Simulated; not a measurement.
**CAuLiO (SMILES O=[C+][Li-][Au]): density, localisation and related maps**

```xyz
4

C     0.0198   -0.7331   -0.4900
Au    0.5281    2.1975    0.0150
Li   -1.2435    0.7139    0.3026
O     0.8844   -1.3113   -0.9358
```

Geometry: PBE0-D3(BJ)/def2-SVP; core potentials replace the inner electrons of Au.

Method: isolated molecule in a Gaussian basis; Kohn-Sham density functional theory, functional PBE0.

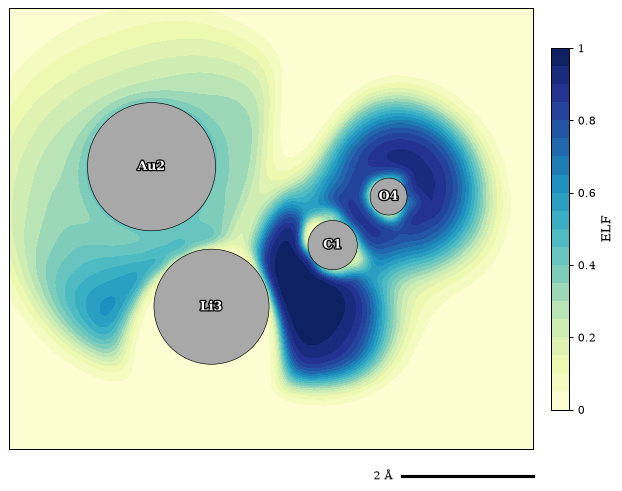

Figure 1. ELF on the molecular plane. Grey discs cover the atomic cores.

Question: Interpret the plot.

Answer:
- The section cuts through C, Au, Li and O sites.
- C–O (1.13 Å): the ELF peaks at about 0.85 between the atoms: a short, multiple covalent bond.
- C–Li (2.08 Å): the ELF peaks at about 1 in the valence shell of C, 0.7 Å from its nucleus, and is about 0.90 at the midpoint.
- Li–Au (2.33 Å): the ELF is about 0.45 at the midpoint.
- The ELF also peaks beside O4, away from the bonds: lone-pair regions.

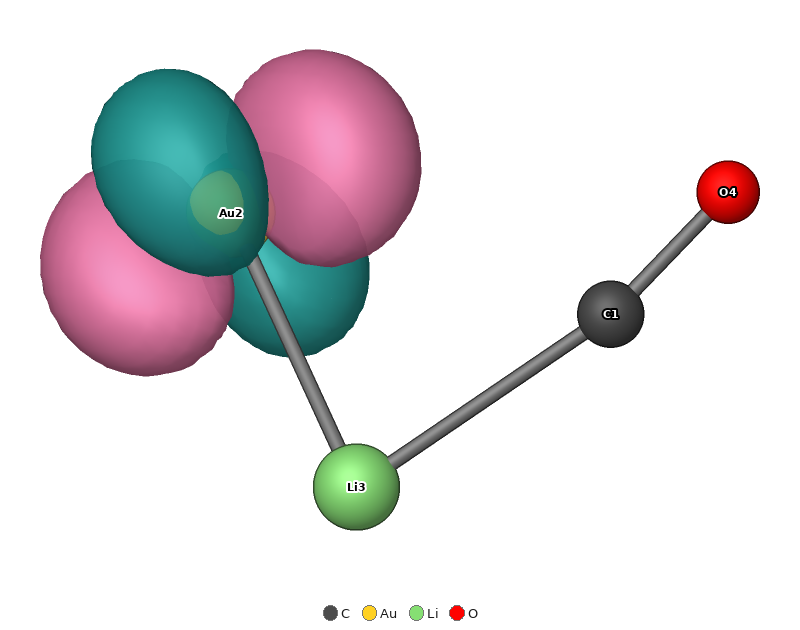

Figure 2. The HOMO−1 at ±0.2 Å⁻³ᐟ² (teal and pink are the two phases), seen at a tilt.

Question: Describe this orbital and give its energy.

Answer: By Hirshfeld shares it lies mainly on Au2 (about 100 %). Its energy is −7.00 eV.

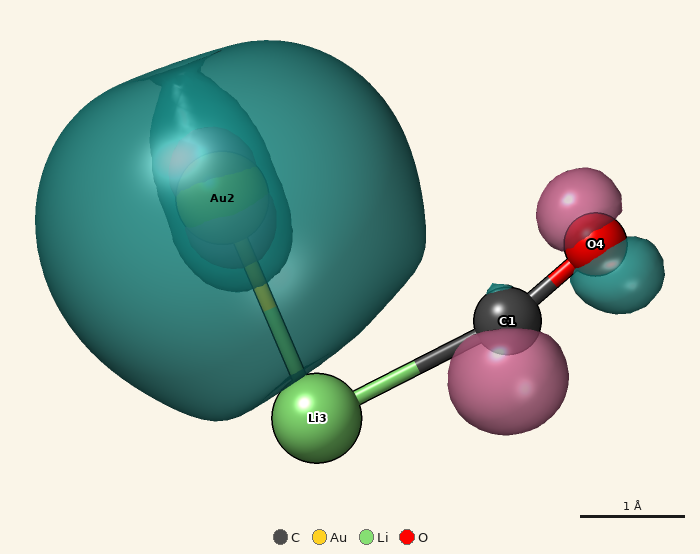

Figure 3. One frontier orbital at ±0.1 Å⁻³ᐟ² (teal and pink are the two phases), seen across its widest extent.

Question: Which orbital is it: HOMO or LUMO?

Answer: The HOMO, at −5.52 eV. Its weight (Hirshfeld) is mainly on Au2 (about 80 %), Li3 (about 10 %) and C1 (about 5 %).

Timing: the run behind this (4 atoms in its input) needed 3.9 s (wall time) on one thread of Arm Neoverse V2. Command: `dft run input.yaml --threads 1 --pin off --max-ram 2610MiB --events-out events.jsonl --progress --plain --runs-dir runs`. The host was shared, so the time is rough. The program was a development build.
